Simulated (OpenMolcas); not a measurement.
# CH3FS (SMILES FCS) at 6 levels

Wanted: a comparison of 6 runs (HF/3-21G, B3LYP/6-31G*, M06-2X/6-31G**, PBE0/def2-SVP, MP2/pc-2, CCSD(T)/3-21G) of CH3FS. 

The results are computed with OpenMolcas 26.06.

5 further runs of the same task are left out: 1 that didn't finish, 4 set aside as unsound or not needed.

## 1. The molecule

The species is CH3FS (6 atoms), meant as a singlet with charge 0. SMILES: `FCS`. Geometry: relaxed at GFN2-xTB. This is one conformer, not always the lowest.

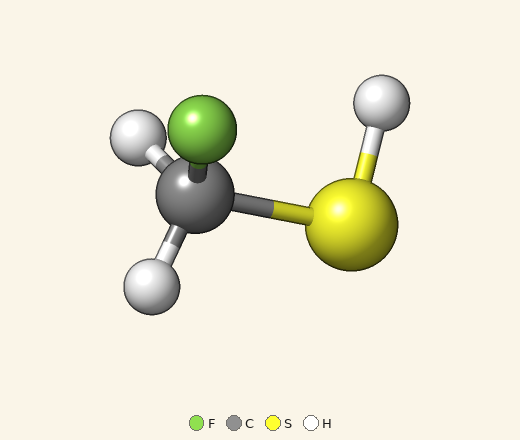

The structure, seen from a chosen angle (fluorine green, carbon grey, sulfur yellow, hydrogen white).

## 2. Energy and gradient at HF/3-21G (run 1)

Contents of test.input:

```
* CH3FS Hartree-Fock
>>> EXPORT MOLCAS_PRINT=2

&GATEWAY
 BASLIB=$CurrDir
 COORD
 6
 angstrom
 F        0.660330       0.135400      -1.309560
 C       -0.026920      -0.408200      -0.271110
 S       -0.806520       0.866730       0.767160
 H        0.674290      -1.000380       0.321980
 H       -0.832700      -1.023660      -0.676800
 H        0.331510       1.430100       1.168340
 BASIS=3-21G
 GROUP=NoSym

&SEWARD

&SCF
 THRESHOLDS=1e-10 1e-07 1e-07 1e-05
 PRORBITALS=1 2

&ALASKA
```

The basis set 3-21G is read from a file made from the Basis Set Exchange's data (not shown).

On the command line:

```sh
$ export MOLCAS_MEM=1860
$ pymolcas test.input > test.log
```

What it wrote:

```text
--- Start Module: gateway ---
[...]
--- Stop Module: gateway /rc=_RC_ALL_IS_WELL_ ---
[...]
      Basis functions           37
[...]
--- Start Module: scf ---
[...]
       Convergence after  13 Iterations
[...]
::    Total SCF energy                               -533.8280518248
[...]
      Total spin, S                                     0.0000000000
[...]
      Total electronic charge=   34.000000
      Total            charge=   -0.000000
[...]
      Dipole Moment (debye):
      Origin of the operator (angstrom)=   -0.2029    0.3756   -0.0422
                   X=  6.3801E-01               Y= -1.3791E+00               Z=  1.1463E+00           Total=  1.9034E+00
      Quadrupole Moment (debye*angstrom):
[...]
--- Stop Module: scf /rc=_RC_ALL_IS_WELL_ ---
--- Start Module: alaska ---
[...]
 *              Molecular gradients               *
 **************************************************
  Irreducible representation: a
 ------------------------------------------------------------------------------------------
                              X                       Y                       Z
 ------------------------------------------------------------------------------------------
  F1               -1.63555149119992E-02   -1.76834260154575E-02    2.39235412729020E-02
  C2                5.23492414548993E-03    4.19759992431903E-02   -5.78502969461514E-03
  S3                1.43169182190768E-02   -1.05229798793820E-02   -7.68708769247528E-03
  H4                1.17235748232798E-02   -3.64688590941276E-03    4.43656860811625E-03
  H5               -7.83616646610241E-03   -3.74098403421375E-03   -9.94301093475447E-03
  H6               -7.08373580974175E-03   -6.38172340473875E-03   -4.94498155915757E-03
 ------------------------------------------------------------------------------------------
--- Stop Module: alaska /rc=_RC_ALL_IS_WELL_ ---
[...]
```

Wall time 1.8 s (1 thread of Arm Neoverse V2, shared host); peak memory 0.37 GiB.

## 3. Energy and forces at B3LYP/6-31G(d) (spherical functions) (run 2)

Contents of input.xyz:

```xyz
6

F      0.660330     0.135400    -1.309560
C     -0.026920    -0.408200    -0.271110
S     -0.806520     0.866730     0.767160
H      0.674290    -1.000380     0.321980
H     -0.832700    -1.023660    -0.676800
H      0.331510     1.430100     1.168340
```

Contents of mol.input:

```
&GATEWAY
BasLib=$CurrDir
Coord=input.xyz
Basis=6-31Gs
Group=NoSym
&SEWARD
GridInput
Grid=UltraFine
End of Grid
&SCF
KSDFT=B3LYP
Thresholds=1e-10 1e-07 1e-07 1e-05
PrOrbitals=1 2
&ALASKA
```

The basis set 6-31G* is read from a file made from the Basis Set Exchange's data (not shown).

On the command line:

```sh
$ export MOLCAS_MEM=1860
$ pymolcas mol.input > mol.log
```

What it wrote:

```text
--- Start Module: gateway ---
[...]
--- Stop Module: gateway /rc=_RC_ALL_IS_WELL_ ---
[...]
      Basis functions           52
[...]
--- Start Module: scf ---
[...]
       Convergence after  13 Iterations
[...]
::    Total KS-DFT energy                            -537.9159092210
[...]
      Total spin, S                                     0.0000000000
[...]
      Total electronic charge=   34.000000
      Total            charge=   -0.000000
[...]
      Dipole Moment (debye):
      Origin of the operator (angstrom)=   -0.2029    0.3756   -0.0422
                   X=  5.8315E-01               Y= -1.0729E+00               Z=  7.5729E-01           Total=  1.4369E+00
      Quadrupole Moment (debye*angstrom):
[...]
--- Stop Module: scf /rc=_RC_ALL_IS_WELL_ ---
[...]
--- Start Module: alaska ---
[...]
 *              Molecular gradients               *
 **************************************************
  Irreducible representation: a
 ------------------------------------------------------------------------------------------
                              X                       Y                       Z
 ------------------------------------------------------------------------------------------
  F1               -8.41930669214541E-03   -7.05330610334576E-03    1.26724048984368E-02
  C2                1.68425769379800E-03    2.48676630707934E-03   -6.16661135022567E-03
  S3                1.12936892129181E-02    2.23482203004455E-03    1.58747292413253E-03
  H4                1.90663679448333E-03    2.93323277138535E-03   -8.47942611397201E-04
  H5                1.94270930373586E-03    2.75791324480323E-03   -3.80404897947395E-03
  H6               -8.40798631279771E-03   -3.35942824997382E-03   -3.44127488145030E-03
 ------------------------------------------------------------------------------------------
--- Stop Module: alaska /rc=_RC_ALL_IS_WELL_ ---
[...]
```

Run time: 12 s. Hardware: 1 thread of Arm Neoverse V2, shared host; peak memory 0.38 GiB.

Runs 3 to 5 aren't shown in full; the table further down has their settings and results.

## 4. The energy at CCSD(T)/3-21G (run 6)

Contents of mol.inp:

```
>>> EXPORT MOLCAS_PRINT=2

&gateway
 baslib=$CurrDir
 coord
 6
 angstrom
 F        0.660330       0.135400      -1.309560
 C       -0.026920      -0.408200      -0.271110
 S       -0.806520       0.866730       0.767160
 H        0.674290      -1.000380       0.321980
 H       -0.832700      -1.023660      -0.676800
 H        0.331510       1.430100       1.168340
 basis=3-21G
 group=NoSym

&seward

&scf
 thresholds=1e-10 1e-07 1e-07 1e-05
 prorbitals=1 2

&rasscf
 fileorb=$Project.ScfOrb
 spin=1
 nactel=0 0 0
 inactive=17
 ras2=0
 outorbitals=Canonical
 orblisting=Nothing

&motra
 jobiph
 frozen=7

&ccsdt
 cct
 triples=2
 iterations=80
 accuracy=1e-08
 extrapolation=5 4
```

The basis set 3-21G is read from a file made from the Basis Set Exchange's data (not shown).

On the command line:

```sh
$ export MOLCAS_MEM=1860
$ pymolcas mol.inp > mol.log
```

What it wrote:

```text
--- Start Module: gateway ---
[...]
--- Stop Module: gateway /rc=_RC_ALL_IS_WELL_ ---
[...]
      Basis functions           37
[...]
       Convergence after  13 Iterations
[...]
::    Total SCF energy                               -533.8280518248
[...]
      Total spin, S                                     0.0000000000
[...]
      Number of active orbitals                  0
[...]
      Spin quantum number                      0.0
[...]
      Active orbitals                            0
[...]
      Number of CSFs                             1
[...]
      Number of root(s) required                 1
[...]
      Convergence after  4 iterations
[...]
      Natural orbitals and occupation numbers for root  1
      ************************************************************************************************************************
      *                                                    Final results                                                     *
      ************************************************************************************************************************
[...]
::    RASSCF root number  1 Total energy:   -533.82805182
[...]
      Total electronic charge=   34.000000
      Total            charge=   -0.000000
[...]
      Dipole Moment (debye):
      Origin of the operator (angstrom)=   -0.2029    0.3756   -0.0422
                   X=  6.3801E-01               Y= -1.3791E+00               Z=  1.1463E+00           Total=  1.9034E+00
      Quadrupole Moment (debye*angstrom):
[...]
--- Start Module: motra ---
[...]
      *** WARNING: Default frozen orbitals is overwritten by user input.
      *** Default values:   7
[...]
--- Stop Module: motra /rc=_RC_ALL_IS_WELL_ ---
--- Start Module: ccsdt ---
[...]
      Convergence after                    14  Iterations
      Total energy (diff) :    -534.11521573       0.00000001
[...]
 METHOD                       : CCSD+T(CCSD)+<T3(1)WT1> = CCSD(T)
[...]
       CCSD     =      -534.1152157300146
[...]
--- Stop Module: ccsdt /rc=_RC_ALL_IS_WELL_ ---
[...]
```

It took 3.6 s on 1 thread of Arm Neoverse V2, shared host; peak memory 0.37 GiB.

## 5. All runs side by side

| run | level | integration grid | integral approximation | energy (Eh) | dipole moment (D) of the reference | HOMO energy (eV) | LUMO energy (eV) | wall time |
| --- | --- | --- | --- | --- | --- | --- | --- | --- |
| 1 | HF/3-21G | – | none | -533.828052 | 1.90 | -10.62 | 4.83 | 1.8 s |
| 2 | B3LYP/6-31G* (spherical functions) | UltraFine | none | -537.915909 | 1.44 | -7.04 | 0.49 | 12 s |
| 3 | M06-2X/6-31G** (spherical functions) | UltraFine | none | -537.824600 | 1.47 | -8.54 | 1.69 | 19 s |
| 4 | PBE0/def2-SVP | UltraFine | none | -537.413206 | 1.46 | -7.29 | 0.91 | 13 s |
| 5 | MP2/pc-2 (RICD fitting) | – | RICD aCD | -537.223291 | 1.61 | -10.44 | 2.72 | 42 s |
| 6 | CCSD(T)/3-21G | – | none | -534.120396 | 1.90 | -10.62 | 4.83 | 3.6 s |

## 6. Results

| quantity | value |
| --- | --- |
| run 6: total energy | -534.12040 Eh |
| run 6: dipole moment (mean-field density) | 1.90 D |
| run 6: HOMO energy (Hartree–Fock orbitals) | -10.62 eV |
| run 6: LUMO energy (Hartree–Fock orbitals) | 4.83 eV |
| run 6: HOMO–LUMO gap (Hartree–Fock orbitals) | 15.46 eV |
| run 6: correlation energy (7 core orbitals frozen) | -292.3 mEh |
| run 6: (T) correction | -5.18 mEh |

In words: Over runs 1, 2, 3, 4 the dipole moment (its size) runs from 1.44 D (B3LYP/6-31G*) to 1.90 D (HF/3-21G). The two ends differ in method and basis. Over runs 1, 2, 3, 4 the HOMO–LUMO gap runs from 7.52 eV (B3LYP/6-31G*) to 15.46 eV (HF/3-21G). Totals of different functionals can't be ranked against each other. All runs together took 91 s, the longest 42 s.
